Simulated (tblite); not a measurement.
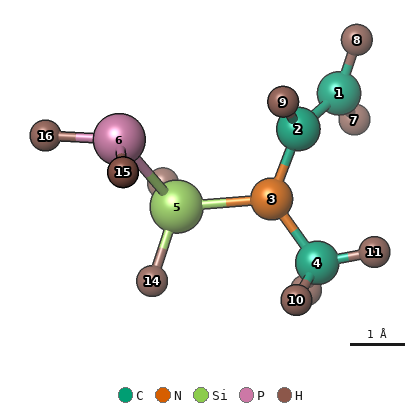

The input geometry (ball-and-stick view, seen at a tilt; atoms are numbered from 1 in the order of the input). Bond lengths as drawn: C–C 1.31 Å, C–H 1.09 to 1.11 Å, C–N 1.41 to 1.46 Å, H–P 1.45 to 1.46 Å, H–Si 1.46 to 1.48 Å, N–Si 1.80 Å and P–Si 2.21 Å.

# Run report: C3H10NPSi, geometry relaxation (part 1 of 3)

The run: geometry relaxation of C3H10NPSi. Method and program: GFN2-xTB geometry optimisation, gas phase (tblite 0.8.0).

It belongs to a series of runs on one base structure; here: H on N replaced by vinyl.

### The input
```
{"job": {"kind": "relax", "xc": "GFN2-xTB", "basis": "xTB"}, "charge": 0, "multiplicity": 1}
C     -2.064100    -1.323100     0.179400
C     -0.966700    -0.740500     0.600400
N     -0.372100     0.396700     0.008000
C     -0.980800     1.727900     0.035600
Si     1.190300     0.129400    -0.839600
P      2.494900    -1.136600     0.423400
H     -2.577700    -0.897900    -0.688300
H     -2.436300    -2.192300     0.714800
H     -0.455700    -1.182500     1.486800
H     -0.241400     2.409900     0.509600
H     -1.947300     1.773500     0.548800
H     -1.039500     2.066600    -1.023000
H      0.883300    -0.505200    -2.113500
H      1.919300     1.409800    -1.008400
H      2.984600    -0.376700     1.565100
H      3.601700    -1.550100    -0.410400
```

The first line tells a small driver script what to run in tblite; the rest is the geometry in Å.

Hardware: 1 CPU thread, shared host.

Launched with:
```bash
OMP_NUM_THREADS=1 python <driver script> task.json out
```

### Output
```
step      E/eV     max force
  0    -507.25789    1.698
  1    -507.45393    1.381
  2    -507.68840    1.747
  3    -507.83785    1.526
  4    -507.97807    0.863
  5    -508.01525    0.602
  6    -508.04436    0.294
  7    -508.05285    0.257
  8    -508.06695    0.286
  9    -508.07736    0.282
 10    -508.09138    0.327
 11    -508.10259    0.304
 12    -508.11206    0.248
 13    -508.12155    0.245
 14    -508.13223    0.319
 15    -508.14054    0.275
 16    -508.14698    0.185
 17    -508.15317    0.206
 18    -508.16135    0.283
 19    -508.17368    0.375
 20    -508.18842    0.332
 21    -508.20167    0.312
 22    -508.21253    0.251
 23    -508.22342    0.344
 24    -508.23413    0.309
 25    -508.24331    0.244
 26    -508.25149    0.280
 27    -508.26070    0.278
 28    -508.27206    0.344
 29    -508.28220    0.281
 30    -508.28915    0.192
 31    -508.29482    0.160
 32    -508.30161    0.226
 33    -508.30992    0.274
 34    -508.32324    0.252
 35    -508.33512    0.213
 36    -508.34411    0.204
 37    -508.35299    0.232
 38    -508.36250    0.261
 39    -508.37092    0.227
 40    -508.37937    0.243
 41    -508.38986    0.302
 42    -508.39793    0.421
 43    -508.41381    0.333
 44    -508.42574    0.195
 45    -508.43353    0.134
 46    -508.43594    0.147
 47    -508.44014    0.153
 48    -508.44367    0.134
 49    -508.44732    0.126
 50    -508.45020    0.121
 51    -508.45239    0.135
 52    -508.45456    0.141
 53    -508.45693    0.163
 54    -508.45960    0.115
 55    -508.46284    0.110
 56    -508.46472    0.103
 57    -508.46739    0.120
 58    -508.46934    0.105
 59    -508.47113    0.168
 60    -508.47325    0.127
 61    -508.47628    0.083
 62    -508.47738    0.064
 63    -508.47791    0.050
 64    -508.47849    0.047
 65    -508.47898    0.060
 66    -508.47959    0.063
 67    -508.48014    0.069
 68    -508.48064    0.078
 69    -508.48115    0.074
 70    -508.48176    0.063
 71    -508.48253    0.083
 72    -508.48338    0.080
 73    -508.48413    0.063
 74    -508.48477    0.059
 75    -508.48540    0.068
 76    -508.48610    0.081
 77    -508.48677    0.065
 78    -508.48729    0.075
 79    -508.48766    0.066
 80    -508.48799    0.041
 81    -508.48839    0.061
 82    -508.48891    0.070
 83    -508.48955    0.066
 84    -508.49030    0.057
 85    -508.49092    0.073
 86    -508.49162    0.063
 87    -508.49222    0.067
 88    -508.49318    0.058
 89    -508.49388    0.054
 90    -508.49476    0.059
 91    -508.49552    0.092
 92    -508.49650    0.126
 93    -508.49675    0.238
 94    -508.49882    0.080
 95    -508.50041    0.087
 96    -508.50239    0.131
 97    -508.50320    0.115
 98    -508.50384    0.059
 99    -508.50433    0.076
100    -508.50488    0.051
101    -508.50547    0.058
102    -508.50603    0.065
103    -508.50674    0.064
104    -508.50738    0.068
105    -508.50821    0.059
106    -508.50886    0.051
107    -508.50919    0.043
108    -508.50939    0.031
109    -508.50956    0.034
110    -508.50973    0.043
111    -508.50991    0.053
112    -508.51009    0.027
113    -508.51024    0.032
114    -508.51037    0.026
115    -508.51051    0.028
116    -508.51073    0.037
117    -508.51103    0.036
118    -508.51134    0.039
119    -508.51154    0.023
120    -508.51166    0.021
121    -508.51175    0.023
122    -508.51187    0.029
123    -508.51202    0.029
124    -508.51218    0.034
125    -508.51229    0.030
126    -508.51235    0.020
127    -508.51239    0.019
128    -508.51243    0.013
129    -508.51247    0.011
130    -508.51249    0.013
131    -508.51252    0.013
132    -508.51255    0.012
133    -508.51258    0.013
134    -508.51260    0.010
135    -508.51262    0.010
136    -508.51265    0.012
137    -508.51268    0.012
138    -508.51271    0.012
139    -508.51273    0.011
140    -508.51275    0.009
```

### Trajectory as extended XYZ (Å, eV, eV/Å), 30 of the 141 frames kept, from step=0 to step=140
```
16
Properties=species:S:1:pos:R:3:forces:R:3 step=0 energy=-507.25789
C    -2.0641   -1.3231    0.1794   -0.6540   0.0400  -0.3950
C    -0.9667   -0.7405    0.6004    0.7960   0.3600   0.8180
N    -0.3721    0.3967    0.0080    1.3400  -0.4680  -0.2540
C    -0.9808    1.7279    0.0356    1.0020  -0.0300  -0.7110
Si    1.1903    0.1294   -0.8396   -0.8200   1.0340   0.8690
P     2.4949   -1.1366    0.4234   -0.0510  -1.4770   0.8360
H    -2.5777   -0.8979   -0.6883   -0.0400  -0.4910   0.4700
H    -2.4363   -2.1923    0.7148   -0.1440   0.3450  -0.4480
H    -0.4557   -1.1825    1.4868   -0.0030   0.4370  -0.6640
H    -0.2414    2.4099    0.5096   -0.6510  -0.2000   0.0370
H    -1.9473    1.7735    0.5488    0.3790  -0.2090  -0.2470
H    -1.0395    2.0666   -1.0230   -0.4790  -0.0170   0.6290
H     0.8833   -0.5052   -2.1135    0.1050  -0.1480  -0.1300
H     1.9193    1.4098   -1.0084   -0.4200  -0.0240  -0.1090
H     2.9846   -0.3767    1.5651    0.1520  -0.2320  -1.4960
H     3.6017   -1.5501   -0.4104   -0.5130   1.0840   0.7950
16
Properties=species:S:1:pos:R:3:forces:R:3 step=5 energy=-508.01525
C    -2.0580   -1.2827    0.1860   -0.0150   0.1130  -0.0640
C    -0.9469   -0.7074    0.6139   -0.0150  -0.1980  -0.0100
N    -0.2975    0.3924    0.0373    0.4530   0.0620  -0.1010
C    -0.9193    1.6892    0.0040   -0.0890   0.3790  -0.0710
Si    1.2074    0.1371   -0.7807    0.0910  -0.3340   0.2150
P     2.4098   -1.3235    0.5053   -0.0730   0.1790  -0.1880
H    -2.6075   -0.9370   -0.6681   -0.0470   0.2260  -0.1060
H    -2.4632   -2.1516    0.6667   -0.0030  -0.0250   0.1720
H    -0.4153   -1.1468    1.4523    0.1150  -0.0380   0.0410
H    -0.2886    2.4095    0.5275    0.1330   0.0930  -0.0560
H    -1.8718    1.7109    0.5058   -0.4120  -0.3520   0.2620
H    -1.0967    2.0691   -1.0037    0.1330  -0.1350  -0.1610
H     0.9166   -0.5004   -2.0866    0.1760   0.0220   0.1070
H     1.8649    1.4321   -1.0194   -0.1090  -0.0710   0.1070
H     3.0192   -0.3998    1.3505   -0.1440   0.0020  -0.1310
H     3.5393   -1.3820   -0.3023   -0.1940   0.0780  -0.0150
16
Properties=species:S:1:pos:R:3:forces:R:3 step=10 energy=-508.09138
C    -2.0549   -1.2531    0.1795    0.0330   0.0730   0.0380
C    -0.9220   -0.7103    0.5979   -0.0860   0.0170   0.0800
N    -0.2604    0.4085    0.0654   -0.0520  -0.0200   0.1160
C    -0.9316    1.6917    0.0063    0.0140  -0.1030  -0.0220
Si    1.2204    0.1135   -0.7508    0.0030  -0.2490  -0.1510
P     2.3897   -1.3372    0.4982   -0.0840  -0.0800   0.0100
H    -2.6096   -0.8833   -0.6677    0.0240   0.0990   0.0810
H    -2.4590   -2.1163    0.6851    0.0040   0.1190  -0.0660
H    -0.3919   -1.1534    1.4363    0.0660  -0.1220  -0.0230
H    -0.2943    2.4325    0.5044   -0.2180  -0.0380  -0.0090
H    -1.8931    1.6220    0.5236    0.1730   0.0760  -0.1390
H    -1.0811    2.0324   -1.0226   -0.1380  -0.1010   0.0610
H     0.9761   -0.5090   -2.0676    0.0830  -0.0330   0.0190
H     1.8321    1.4072   -0.9839    0.1540   0.2860   0.0400
H     2.9780   -0.3882    1.3053   -0.0240   0.1050   0.1310
H     3.4940   -1.3481   -0.3208    0.0480  -0.0280  -0.1660
16
Properties=species:S:1:pos:R:3:forces:R:3 step=14 energy=-508.13223
C    -2.0497   -1.2097    0.1832   -0.0620   0.0510   0.0850
C    -0.9065   -0.7067    0.6109    0.1400  -0.0340   0.0570
N    -0.2274    0.4090    0.1100    0.1230  -0.0110  -0.0440
C    -0.9342    1.6616   -0.0015   -0.0290   0.0160  -0.0480
Si    1.2261    0.0933   -0.7525    0.1610   0.2710   0.0460
P     2.3850   -1.3543    0.4966    0.1120   0.0780  -0.0270
H    -2.6041   -0.8052   -0.6448   -0.0340   0.1190   0.0450
H    -2.4595   -2.0636    0.6865   -0.1490  -0.0880  -0.0500
H    -0.3628   -1.1945    1.4128    0.0300  -0.1290   0.0410
H    -0.3512    2.4461    0.4826    0.0320   0.0280   0.0420
H    -1.8849    1.5711    0.5101   -0.1900   0.0470   0.0290
H    -1.1028    1.9734   -1.0300   -0.0980  -0.0800  -0.1630
H     1.0429   -0.5344   -2.0666   -0.0380  -0.0080  -0.1070
H     1.8337    1.4238   -0.9370   -0.0090  -0.1270   0.0220
H     2.9263   -0.3617    1.3062    0.0310  -0.1410  -0.0670
H     3.4616   -1.3393   -0.3780   -0.0210   0.0080   0.1390
16
Properties=species:S:1:pos:R:3:forces:R:3 step=19 energy=-508.17368
C    -2.0538   -1.1566    0.2239    0.0450  -0.0380  -0.0530
C    -0.8657   -0.7251    0.6239   -0.2310  -0.0500  -0.0130
N    -0.1948    0.4095    0.1389   -0.1170  -0.0470   0.0290
C    -0.9585    1.6362   -0.0197   -0.0100  -0.0720  -0.0120
Si    1.2560    0.1220   -0.7537   -0.2210  -0.3030   0.0140
P     2.3888   -1.3548    0.4819   -0.1190  -0.0660  -0.0390
H    -2.6004   -0.6957   -0.5835    0.0100   0.1290   0.1200
H    -2.5088   -2.0317    0.6584    0.0630   0.1020   0.0300
H    -0.3276   -1.2695    1.3979    0.0750   0.0680  -0.1410
H    -0.3992    2.4517    0.4551   -0.0840  -0.0780  -0.2130
H    -1.9186    1.5468    0.4923    0.0900  -0.0640  -0.0410
H    -1.1485    1.8889   -1.0688    0.0580  -0.0320   0.1290
H     1.0840   -0.5340   -2.0777   -0.0200   0.2020   0.1490
H     1.8580    1.4330   -0.9015    0.1420   0.2390  -0.0650
H     2.9205   -0.3826    1.2994    0.1410   0.0170   0.1010
H     3.4611   -1.3292   -0.3783    0.1770  -0.0060   0.0040
16
Properties=species:S:1:pos:R:3:forces:R:3 step=24 energy=-508.23413
C    -2.0710   -1.0929    0.2625   -0.1080   0.0250   0.0280
C    -0.8501   -0.7574    0.6368    0.1380   0.0870  -0.0600
N    -0.1892    0.3926    0.1864    0.0570   0.0380  -0.0380
C    -1.0020    1.5677   -0.0515    0.0100   0.0300  -0.0650
Si    1.2601    0.1464   -0.7260    0.2240   0.1720   0.1250
P     2.3991   -1.3637    0.4549    0.2000  -0.0330   0.1040
H    -2.6002   -0.4776   -0.4422   -0.1850  -0.0590  -0.0260
H    -2.5714   -1.9631    0.6342   -0.0380  -0.0800   0.0790
H    -0.2537   -1.3603    1.3135   -0.0320  -0.0500  -0.0970
H    -0.4814    2.4411    0.3353    0.0990   0.0630   0.0360
H    -1.9555    1.4792    0.4653    0.0380  -0.0230   0.0590
H    -1.1951    1.7449   -1.1075   -0.0730  -0.0560  -0.1640
H     1.1225   -0.4562   -2.0622   -0.1200   0.0900  -0.0570
H     1.9127    1.4640   -0.8657   -0.1560  -0.1390   0.0550
H     2.9549   -0.4346    1.3160   -0.0270  -0.0510   0.0600
H     3.5127   -1.3213   -0.3611   -0.0280  -0.0150  -0.0390
16
Properties=species:S:1:pos:R:3:forces:R:3 step=29 energy=-508.28220
C    -2.1082   -1.0609    0.2918    0.1250   0.1010   0.0090
C    -0.8514   -0.7584    0.6025   -0.2260  -0.1490  -0.0750
N    -0.1821    0.3922    0.1846   -0.0470  -0.0010  -0.0220
C    -1.0090    1.5498   -0.0964    0.1110   0.0070   0.0320
Si    1.3079    0.1625   -0.6711   -0.1180  -0.1840  -0.1070
P     2.4629   -1.3858    0.4745   -0.1130   0.0750  -0.0900
H    -2.6833   -0.4178   -0.3627    0.0040  -0.2040   0.1730
H    -2.5974   -1.9490    0.6561    0.1100   0.1150   0.0100
H    -0.2304   -1.4106    1.2141   -0.1260   0.0140  -0.1410
H    -0.4827    2.4409    0.2586   -0.0380  -0.0630  -0.1940
H    -1.9384    1.4536    0.4666    0.0550   0.1090  -0.0610
H    -1.2409    1.6643   -1.1633    0.0360  -0.0130   0.1980
H     1.0700   -0.3415   -2.0446    0.0790  -0.0440   0.1020
H     1.9070    1.4789   -0.8407    0.0930   0.1940   0.1420
H     3.0020   -0.4835    1.3742    0.0480  -0.0050   0.0080
H     3.5664   -1.3258   -0.3556    0.0070   0.0490   0.0170
16
Properties=species:S:1:pos:R:3:forces:R:3 step=34 energy=-508.32324
C    -2.1380   -1.0117    0.3312   -0.0130  -0.0970   0.0050
C    -0.8553   -0.7768    0.5614    0.0010   0.0450   0.0060
N    -0.1698    0.3763    0.1965   -0.0960   0.1230  -0.0920
C    -1.0064    1.5120   -0.1243   -0.0450   0.1090  -0.0810
Si    1.3315    0.1817   -0.6493    0.0040   0.2470   0.0240
P     2.4820   -1.3770    0.4575    0.0350  -0.1180   0.0800
H    -2.7658   -0.3498   -0.2351   -0.0380   0.0380   0.0220
H    -2.6047   -1.9056    0.6833   -0.0640  -0.2210   0.1020
H    -0.2294   -1.4936    1.0810   -0.0420  -0.0230  -0.0420
H    -0.4985    2.4428    0.1181    0.1680  -0.0440   0.0410
H    -1.9273    1.4552    0.4522    0.0600   0.0880   0.1390
H    -1.2803    1.5537   -1.1789    0.0010  -0.0720  -0.1380
H     1.0890   -0.2864   -2.0221    0.1080  -0.0600  -0.0770
H     1.9289    1.5241   -0.7376   -0.0350  -0.0800   0.0930
H     3.0374   -0.5324    1.4056   -0.0400   0.0130  -0.0560
H     3.5991   -1.3035   -0.3508   -0.0050   0.0520  -0.0260
16
Properties=species:S:1:pos:R:3:forces:R:3 step=39 energy=-508.37092
C    -2.1834   -1.0254    0.3608    0.0080   0.0340   0.0650
C    -0.8875   -0.7792    0.5112   -0.0240  -0.0860  -0.0010
N    -0.1924    0.3736    0.1652   -0.0240  -0.1500  -0.0570
C    -1.0016    1.5241   -0.1672    0.0370  -0.0750   0.0070
Si    1.3442    0.2207   -0.6277    0.0230  -0.2000   0.1040
P     2.4948   -1.3827    0.4528    0.0170   0.0880  -0.0710
H    -2.8731   -0.3555   -0.1281    0.0640  -0.0460   0.1350
H    -2.5904   -1.9428    0.7515   -0.0290   0.0520  -0.1210
H    -0.2580   -1.5492    0.9464    0.0810   0.1260   0.0090
H    -0.4237    2.4327    0.0014   -0.0180  -0.0610  -0.0770
H    -1.8759    1.5321    0.4833    0.0000   0.1020  -0.0630
H    -1.3139    1.4844   -1.2142   -0.1320   0.1410   0.0540
H     1.1444   -0.2645   -2.0123    0.1610   0.1220   0.0540
H     1.9352    1.5646   -0.6003   -0.0280  -0.0630  -0.0200
H     3.0590   -0.5642    1.4157   -0.0790   0.0300   0.0150
H     3.6147   -1.2598   -0.3500   -0.0560  -0.0120  -0.0330
16
Properties=species:S:1:pos:R:3:forces:R:3 step=43 energy=-508.41381
C    -2.2136   -1.0173    0.4167    0.1280  -0.0230   0.0760
C    -0.9061   -0.8113    0.4886    0.0110   0.0830  -0.0510
N    -0.2256    0.3421    0.1357    0.1240   0.0950  -0.1800
C    -1.0141    1.4999   -0.2176   -0.0160   0.0160   0.0760
Si    1.3461    0.2182   -0.5803    0.2170   0.2330  -0.0970
P     2.5072   -1.3930    0.4353    0.0420  -0.0530   0.1310
H    -2.9060   -0.2899    0.0382   -0.0420   0.0140   0.0020
H    -2.6226   -1.9487    0.7506   -0.0990  -0.1050   0.0340
H    -0.2280   -1.5791    0.8409   -0.0920  -0.0860   0.0420
H    -0.3942    2.3908   -0.1234    0.0010  -0.0480  -0.1500
H    -1.8400    1.5988    0.4862   -0.0710  -0.0170  -0.0700
H    -1.3985    1.4283   -1.2438   -0.0110   0.0770   0.2070
H     1.2831   -0.2028   -1.9927    0.0160   0.0930  -0.0350
H     1.9461    1.5731   -0.4953   -0.1580  -0.2610   0.0130
H     3.0414   -0.5794    1.4171   -0.0310  -0.0190   0.0390
H     3.6172   -1.2208   -0.3678   -0.0180   0.0020  -0.0360
16
Properties=species:S:1:pos:R:3:forces:R:3 step=48 energy=-508.44367
C    -2.2376   -1.0125    0.4790   -0.0810   0.0460  -0.0270
C    -0.9247   -0.8247    0.4376    0.0830  -0.0620   0.0110
N    -0.2374    0.3230    0.0746    0.0240  -0.0940  -0.0060
C    -1.0168    1.4916   -0.2597    0.0190  -0.0780  -0.0380
Si    1.3758    0.2306   -0.5537   -0.0290  -0.0410  -0.0050
P     2.5303   -1.4088    0.4410   -0.0180   0.0860  -0.0060
H    -2.9629   -0.2608    0.2104    0.1140  -0.0490   0.0040
H    -2.6421   -1.9634    0.7815    0.0670   0.0710   0.0350
H    -0.2512   -1.6342    0.7101   -0.0880   0.0670  -0.0250
H    -0.3562    2.3515   -0.2962   -0.0150   0.0860   0.0250
H    -1.7943    1.6616    0.4821    0.0250  -0.0080   0.1000
H    -1.4877    1.3824   -1.2370   -0.0930  -0.0100  -0.0960
H     1.3999   -0.1114   -1.9860    0.0040   0.0660  -0.0680
H     1.9339    1.5731   -0.3615    0.0090   0.0110   0.0140
H     3.0400   -0.6059    1.4484    0.0090  -0.0520  -0.0280
H     3.6233   -1.1832   -0.3819   -0.0290  -0.0380   0.1080
16
Properties=species:S:1:pos:R:3:forces:R:3 step=53 energy=-508.45693
C    -2.2426   -0.9919    0.5102    0.0260   0.0440   0.0160
C    -0.9284   -0.8384    0.4121   -0.0190   0.0130  -0.0540
N    -0.2371    0.3005    0.0364   -0.0240   0.0810  -0.0970
C    -1.0278    1.4655   -0.2970   -0.0510   0.0750   0.0380
Si    1.3907    0.2408   -0.5524   -0.0030   0.0310  -0.0710
P     2.5308   -1.4046    0.4460   -0.0730  -0.0790  -0.0280
H    -2.9541   -0.2117    0.3110    0.0030  -0.0100  -0.0490
H    -2.6471   -1.9394    0.8105   -0.0280  -0.0240   0.0610
H    -0.2778   -1.6750    0.6326    0.0780   0.0030   0.0060
H    -0.3769    2.3362   -0.3938   -0.0640  -0.1490   0.0110
H    -1.7570    1.6631    0.4944    0.0920  -0.0310  -0.0730
H    -1.5639    1.3316   -1.2453    0.0470  -0.0240   0.1330
H     1.4505   -0.0167   -2.0083    0.0170   0.0180   0.0720
H     1.9375    1.5768   -0.2937    0.0100   0.0320   0.0170
H     3.0567   -0.6445    1.4723   -0.0450   0.0560   0.0250
H     3.6391   -1.1832   -0.3465    0.0330  -0.0350  -0.0080
16
Properties=species:S:1:pos:R:3:forces:R:3 step=58 energy=-508.46934
C    -2.2414   -0.9707    0.5576    0.0920  -0.0490   0.0110
C    -0.9343   -0.8529    0.3529   -0.0060  -0.0340   0.0210
N    -0.2454    0.2714   -0.0601   -0.0020  -0.0160   0.0060
C    -1.0419    1.4411   -0.3370   -0.0010  -0.0050  -0.0280
Si    1.4096    0.2583   -0.5605    0.0210   0.0480   0.0850
P     2.5029   -1.4174    0.4442    0.0010   0.0190   0.0000
H    -2.9479   -0.1730    0.4212    0.0070  -0.0110  -0.0510
H    -2.6423   -1.9125    0.8862   -0.0120   0.0300   0.0250
H    -0.2835   -1.7010    0.5240    0.0220  -0.0370   0.0000
H    -0.3898    2.2848   -0.5299    0.0470   0.0710  -0.0420
H    -1.6720    1.6767    0.5203   -0.0430   0.0030   0.0150
H    -1.6721    1.2783   -1.2148   -0.0570   0.0290   0.0200
H     1.5842    0.1002   -2.0155   -0.0340  -0.0040  -0.0050
H     1.9247    1.5752   -0.1667    0.0260   0.0430  -0.0190
H     3.0101   -0.6576    1.4877   -0.0830  -0.0260  -0.0460
H     3.6313   -1.1917   -0.3209    0.0230  -0.0610   0.0100
16
Properties=species:S:1:pos:R:3:forces:R:3 step=63 energy=-508.47791
C    -2.2236   -0.9745    0.5555   -0.0170  -0.0130  -0.0230
C    -0.9174   -0.8582    0.3525    0.0400   0.0080   0.0170
N    -0.2427    0.2689   -0.0791    0.0050   0.0190   0.0460
C    -1.0459    1.4412   -0.3317   -0.0210  -0.0120   0.0040
Si    1.4171    0.2755   -0.5635   -0.0040   0.0050  -0.0410
P     2.4818   -1.4195    0.4371   -0.0190  -0.0170  -0.0210
H    -2.9242   -0.1817    0.3685   -0.0190  -0.0110   0.0100
H    -2.6389   -1.8975    0.9161    0.0310  -0.0110  -0.0040
H    -0.2607   -1.6989    0.5408    0.0190   0.0050   0.0140
H    -0.3968    2.2914   -0.5212   -0.0260  -0.0110  -0.0380
H    -1.6720    1.6612    0.5352    0.0280   0.0140   0.0090
H    -1.6946    1.2866   -1.1977    0.0050   0.0390  -0.0170
H     1.5677    0.1085   -2.0218    0.0060   0.0200   0.0190
H     1.9368    1.5966   -0.1808   -0.0010  -0.0140  -0.0130
H     2.9693   -0.6540    1.4803   -0.0070  -0.0180   0.0270
H     3.6366   -1.2366   -0.3015   -0.0220  -0.0010   0.0120
```

Cost: the GFN2-xTB geometry optimisation behind this (16 atoms in its input) needed 0.77 s of wall time on one thread of Arm Neoverse V2, with a peak memory of 0.18 GiB. The machine was shared, so the time is rough.
